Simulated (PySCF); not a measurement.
# C₆H₈P₂ (SMILES CCc1ccpcp1): what the fields show

```
atom    x (Å)    y (Å)    z (Å)
   C  -2.1494  -0.7587   0.4950
   C  -1.3713  -0.3865  -0.7679
   C   0.0658  -0.0884  -0.4257
   C   0.3923   1.1934  -0.0178
   C   1.6270   1.6662   0.3805
   P   3.1234   0.7990   0.4973
   C   2.6682  -0.7902  -0.0063
   P   1.1584  -1.4482  -0.5240
   H  -1.7049  -1.6371   0.9601
   H  -3.1865  -0.9783   0.2526
   H  -2.1240   0.0580   1.2138
   H  -1.8336   0.4860  -1.2364
   H  -1.4194  -1.2209  -1.4725
   H  -0.4218   1.9132  -0.0164
   H   1.6856   2.7120   0.6604
   H   3.4826  -1.5105  -0.0040
```

Geometry: GFN2-xTB.

The calculation used PySCF, PBE0/def2-SVPD, SCF density, gas phase.

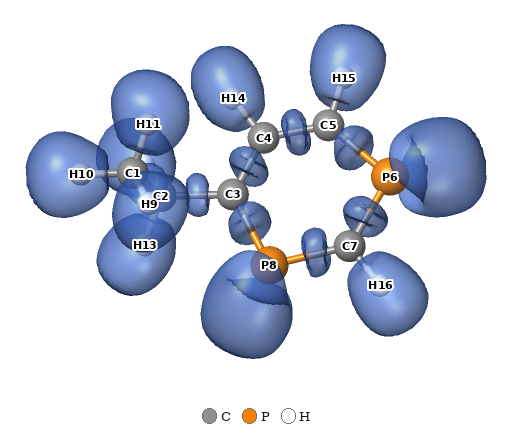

Figure 1. Isosurface of the electron localisation function at 0.8 (blue), seen at a tilt. Only the valence region is drawn (cores and ρ < 0.01 e/Å³ removed).

> Describe the localisation domains.

The ELF exceeds this value in four regions between bonded C–C atoms (shared pairs), four regions between bonded C–P atoms (shared pairs), eight regions around hydrogen nuclei and two lobes on P, pointing away from the bonds (lone pairs).


C–C (1.38 Å): the ELF peaks at about 0.95 between the atoms; localised, covalent bonding. C–P (1.73 Å): the ELF peaks at about 0.95 between the atoms; a covalent bond.

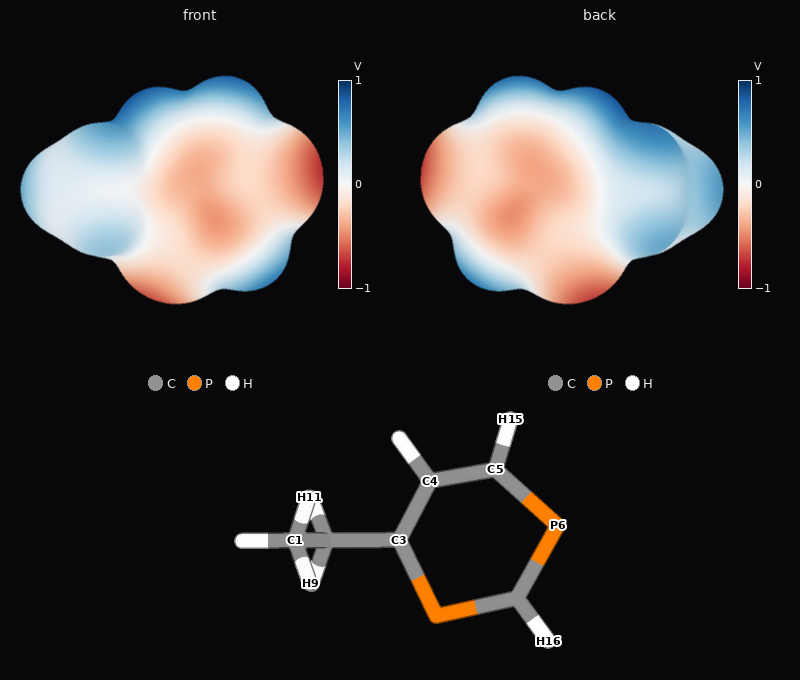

Figure 2. The molecular electrostatic potential painted on the density surface at 0.001 e/bohr³, seen from the front and from behind; red is negative and blue positive. The bare structure is drawn below in the same view.

> Where is the surface potential most negative and most positive?

The most negative region (about −0.7 V) lies over P6, the most positive (about +0.8 V) over H14 and H15.

> How polar is the molecule by this calculation?

Its dipole moment is 1.93 D.

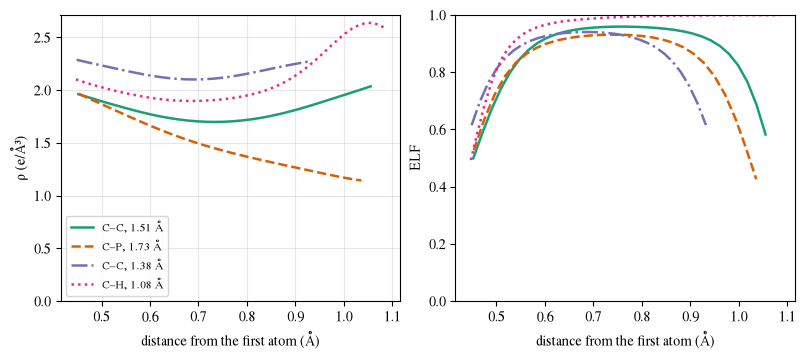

Figure 3. Total electron density and electron localisation function along straight lines between neighbouring atoms. The curves leave out the atomic cores.

> Compare the contacts.

C–C (1.51 Å): ρ at the midpoint is about 1.7 e/Å³; the ELF peaks at about 0.95 between the atoms, as expected for a shared electron pair.
C–P (1.73 Å): ρ is about 1.3 e/Å³ halfway; the ELF peaks at about 0.95 between the atoms (localised, covalent bonding).
C–C (1.38 Å): ρ is about 2.1 e/Å³ halfway; the ELF peaks at about 0.95 between the atoms; localised, covalent bonding.
C–H (1.08 Å): ρ is about 2 e/Å³ halfway; the ELF climbs to about 1 towards the hydrogen, as it does in any bond to H (an ordinary covalent bond to hydrogen).

Timing: the TDDFT PBE0/def2-SVPD run behind this (16 atoms in its input) took 50 s of wall time on one thread of Intel Xeon Platinum 8375C, with a peak memory of 1 GiB. The host was shared, so the time is rough.
